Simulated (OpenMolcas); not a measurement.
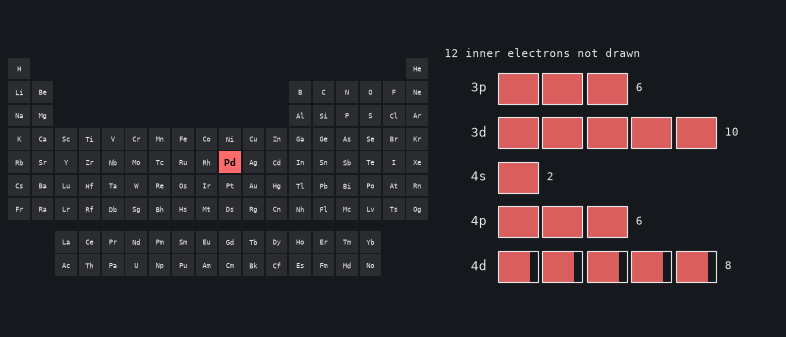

Fig. 1: Left, the place of palladium in the periodic table; right, the outer shells of the leading configuration of the lowest level: a box for each of the 2l + 1 orbitals, shaded by the share of the shell that is filled, with the electron count at the right.

**Multiconfigurational calculation for Pd²⁺ complex**

System: Pd²⁺ with 6 ligands (NCH; tetragonal octahedron, 2.18 Å), with no charges around it.
Method: state-averaged SS-CASPT2, IPEA shift 0.25, sigma2 shift 0.3 hartree, closed shells 4s 4p of the metal and the valence shells of the ligands correlated, active space 8 electrons in the shell 4d, basis ANO-RCC-VDZP on the metal and ANO-RCC-VDZP on the ligands, DKH2 scalar Hamiltonian, spin-orbit coupling by RASSI with atomic mean-field integrals (OpenMolcas).

Results in brief:

- outcome: converged
- energy of the lowest spin-free term: −5601.45973 hartree
- energy of the lowest spin-orbit level: −5601.46090 hartree
- CASPT2 correlation energy: −2.2775 hartree
- largest spread among components of a term: 0.5 cm⁻¹
- lowest reference weight: 0.556
- hardware: 1 thread of Arm Neoverse V1, 24 GiB of memory available, shared host
- wall time: 6.7 min
- peak memory: 0.38 GiB

Notes:

To bear in mind: distances are set from ionic radii, not optimised.

Input file:
```
&GATEWAY
Coord
19

Pd 0.0 0.0 0.0
N 2.180000 0.000000 0.000000
C 3.330000 0.000000 0.000000
H 4.400000 0.000000 0.000000
N 0.000000 2.180000 0.000000
C 0.000000 3.330000 0.000000
H 0.000000 4.400000 0.000000
N -2.180000 0.000000 0.000000
C -3.330000 0.000000 0.000000
H -4.400000 0.000000 0.000000
N 0.000000 -2.180000 0.000000
C 0.000000 -3.330000 0.000000
H 0.000000 -4.400000 0.000000
N 0.000000 0.000000 2.005600
C 0.000000 0.000000 3.155600
H 0.000000 0.000000 4.225600
N 0.000000 0.000000 -2.005600
C 0.000000 0.000000 -3.155600
H 0.000000 0.000000 -4.225600
Basis=Pd.ANO-RCC-VDZP,C.ANO-RCC-VDZP,H.ANO-RCC-VDZP,N.ANO-RCC-VDZP
Group=XYZ
NoMove
AngMom=0.0 0.0 0.0
AMFI
RICD
&SEWARD
&RASSCF
FileOrb=start.orb
Symmetry=1
Spin=3
nActEl=8 0 0
Inactive=30 30
Ras2=5 0
CIRoot=10 10 1
SDav=10
CIMx=300
Iter=150 100
PrWF=0.3
OrbListing=Nothing
MaxOrb=0
LevShft=1.0
>>> COPY $Project.JobIph JOB001
&RASSCF
FileOrb=start.orb
Symmetry=1
Spin=1
nActEl=8 0 0
Inactive=30 30
Ras2=5 0
CIRoot=15 15 1
SDav=15
CIMx=300
Iter=150 100
PrWF=0.3
OrbListing=Nothing
MaxOrb=0
LevShft=1.0
>>> COPY $Project.JobIph JOB002
&RASSI
NrOfJobIphs=2 10 15
1 2 3 4 5 6 7 8 9 10
1 2 3 4 5 6 7 8 9 10 11 12 13 14 15
IphNames
JOB001
JOB002
EJob
SpinOrbit
DIPRint=1.0
SOCoupling=1000.0
Subsets=2
Property=9
'ANGMOM' 1 'ANGMOM' 2 'ANGMOM' 3 'MLTPL  1' 1 'MLTPL  1' 2 'MLTPL  1' 3
'AMFI' 1 'AMFI' 2 'AMFI' 3
SOProperty=3
'ANGMOM' 1 'ANGMOM' 2 'ANGMOM' 3
>>> COPY JOB001 $Project.JobIph
&CASPT2
Multistate=10 1 2 3 4 5 6 7 8 9 10
NoMult
Frozen=14 12
IPEA=0.25
Sig2=0.3
MaxIter=60
WThr=0.0 0.3 0.05
PrWF=0.5
NoMix
>>> COPY JOB002 $Project.JobIph
&CASPT2
Multistate=15 1 2 3 4 5 6 7 8 9 10 11 12 13 14 15
NoMult
Frozen=14 12
IPEA=0.25
Sig2=0.3
MaxIter=60
WThr=0.0 0.3 0.05
PrWF=0.5
NoMix
```

The file start.orb holds starting orbitals from an earlier step. A driver script formed the levels outside the program, from RASSI's spin-orbit matrix and the CASPT2 energies (for multi-state variants, the effective Hamiltonian), averaged over the components of each term or state. The log and the time are those of the CASPT2 step.

Launched with:
```bash
OMP_NUM_THREADS=1 MOLCAS_MEM=2457 MOLCAS_PROJECT=a pymolcas a.inp > a.log  # once for each step of the input, in one work folder
```

The program's output (extracts):
```
--- CASPT2 ---
Orbital specifications:
      -----------------------

      Symmetry species                           1   2
                                                ag  au
      Frozen orbitals                           14  12
      Inactive orbitals                         16  18
      Active orbitals                            5   0
      Secondary orbitals                        85  91
      Deleted orbitals                           0   0
      Number of basis functions                120 121
Type of calculation                        SS-CASPT2
      Fock operator                              state-specific
      IPEA shift                                 0.25
      Real shift                                 0.00
      Imaginary shift                            0.00
      Sigma^2 regularizer                        0.30
      The input orbitals will be transformed to quasi-canonical
Reference energy:       -5599.1822215663
      E2 (Non-variational):      -2.2775032280
      Shift correction:          -0.0000013431
      E2 (Variational):          -2.2775045710
      Total energy:           -5601.4597261373
      Residual norm:              0.0000001644
      Reference weight:           0.55926
      Contributions to the CASPT2 correlation energy
      Active & Virtual Only:         -0.1760413506
      One Inactive Excited:          -0.2690197701
      Two Inactive Excited:          -1.8324421072
Reference energy:       -5599.1080108702
      E2 (Non-variational):      -2.2627939489
      Shift correction:          -0.0000062956
      E2 (Variational):          -2.2628002445
      Total energy:           -5601.3708111147
      Residual norm:              0.0000002753
      Reference weight:           0.56158
      Contributions to the CASPT2 correlation energy
      Active & Virtual Only:         -0.1717896778
      One Inactive Excited:          -0.2693566152
      Two Inactive Excited:          -1.8216476559
::    CASPT2 Root  1     Total energy:  -5601.45972614
::    CASPT2 Root  2     Total energy:  -5601.37081111
::    CASPT2 Root  3     Total energy:  -5601.35397328
::    CASPT2 Root  4     Total energy:  -5601.35397326
::    CASPT2 Root  5     Total energy:  -5601.32322325
::    CASPT2 Root  6     Total energy:  -5601.32322325
::    CASPT2 Root  7     Total energy:  -5601.30686388
::    CASPT2 Root  8     Total energy:  -5601.23854881
::    CASPT2 Root  9     Total energy:  -5601.23854881
::    CASPT2 Root 10     Total energy:  -5601.23668436
--- CASPT2 ---
Orbital specifications:
      -----------------------

      Symmetry species                           1   2
                                                ag  au
      Frozen orbitals                           14  12
      Inactive orbitals                         16  18
      Active orbitals                            5   0
      Secondary orbitals                        85  91
      Deleted orbitals                           0   0
      Number of basis functions                120 121
Type of calculation                        SS-CASPT2
      Fock operator                              state-specific
      IPEA shift                                 0.25
      Real shift                                 0.00
      Imaginary shift                            0.00
      Sigma^2 regularizer                        0.30
      The input orbitals will be transformed to quasi-canonical
Reference energy:       -5599.1397807645
      E2 (Non-variational):      -2.2925251133
      Shift correction:          -0.0000060381
      E2 (Variational):          -2.2925311514
      Total energy:           -5601.4323119159
      Residual norm:              0.0000001756
      Reference weight:           0.55743
      Contributions to the CASPT2 correlation energy
      Active & Virtual Only:         -0.1771951636
      One Inactive Excited:          -0.2794872949
      Two Inactive Excited:          -1.8358426547
Reference energy:       -5599.1208605959
      E2 (Non-variational):      -2.2974741224
      Shift correction:          -0.0000134149
      E2 (Variational):          -2.2974875373
      Total energy:           -5601.4183481331
      Residual norm:              0.0000001307
      Reference weight:           0.55584
      Contributions to the CASPT2 correlation energy
      Active & Virtual Only:         -0.1772689028
      One Inactive Excited:          -0.2856286946
      Two Inactive Excited:          -1.8345765249
::    CASPT2 Root  1     Total energy:  -5601.43231192
::    CASPT2 Root  2     Total energy:  -5601.41834813
::    CASPT2 Root  3     Total energy:  -5601.35283618
::    CASPT2 Root  4     Total energy:  -5601.32560003
::    CASPT2 Root  5     Total energy:  -5601.31957271
::    CASPT2 Root  6     Total energy:  -5601.31957272
::    CASPT2 Root  7     Total energy:  -5601.28886157
::    CASPT2 Root  8     Total energy:  -5601.28886158
::    CASPT2 Root  9     Total energy:  -5601.27814371
::    CASPT2 Root 10     Total energy:  -5601.19520385
::    CASPT2 Root 11     Total energy:  -5601.19478775
::    CASPT2 Root 12     Total energy:  -5601.19449278
::    CASPT2 Root 13     Total energy:  -5601.19422131
::    CASPT2 Root 14     Total energy:  -5601.19422344
::    CASPT2 Root 15     Total energy:  -5601.12763706
```

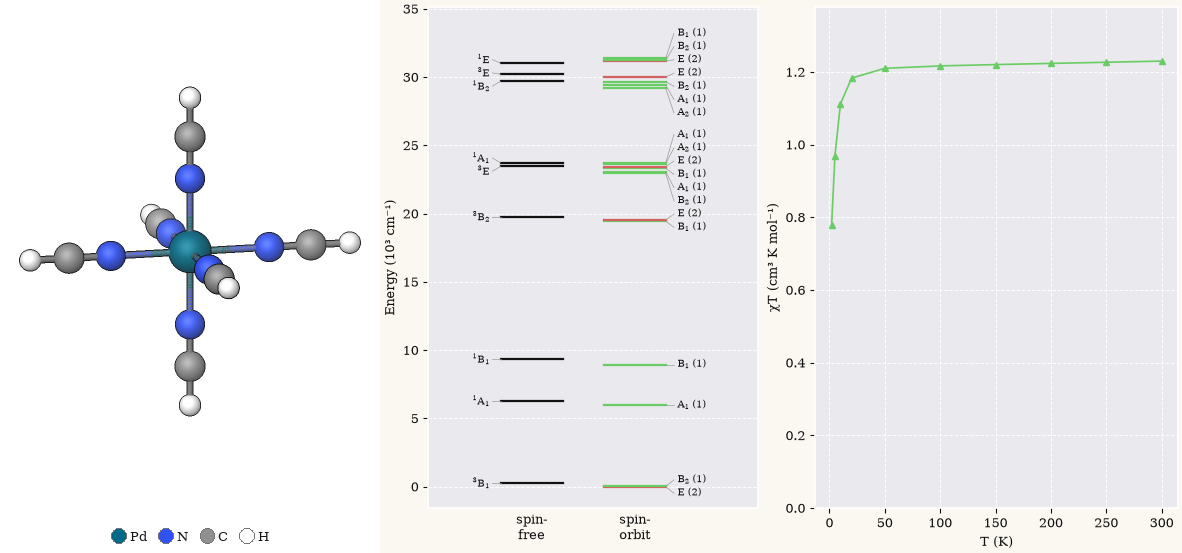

Fig. 2: Pd²⁺ (4d⁸) with 6 ligands, HCN (bound by N), at 2.18 Å (arrangement: tetragonal octahedron, D4h), axial distortion 0.92, and its levels and susceptibility. Labels give the representation in O, Td, D4 or D3 as the site allows (double group for half-integer spin) where it could be assigned and, in brackets, the degeneracy; spin-free states, where drawn, share the zero of the spin-orbit levels. Powder susceptibility by Van Vleck's formula. The ground level is E, doubly degenerate, 100 % from states of spin multiplicity 3. Its principal g values are 0.00, 0.00 and 4.48, easy-axis. The next level lies at 11 cm⁻¹ (B₂). The lowest spin-free state is ³B₁; of the same spin there follow at 19,500 cm⁻¹ (³B₂), 23,200 cm⁻¹ (³E) and 30,000 cm⁻¹ (³E) above it. χT is 0.779 cm³ K mol⁻¹ at 2 K and 1.23 at 300 K, an effective moment of 3.14 μB.
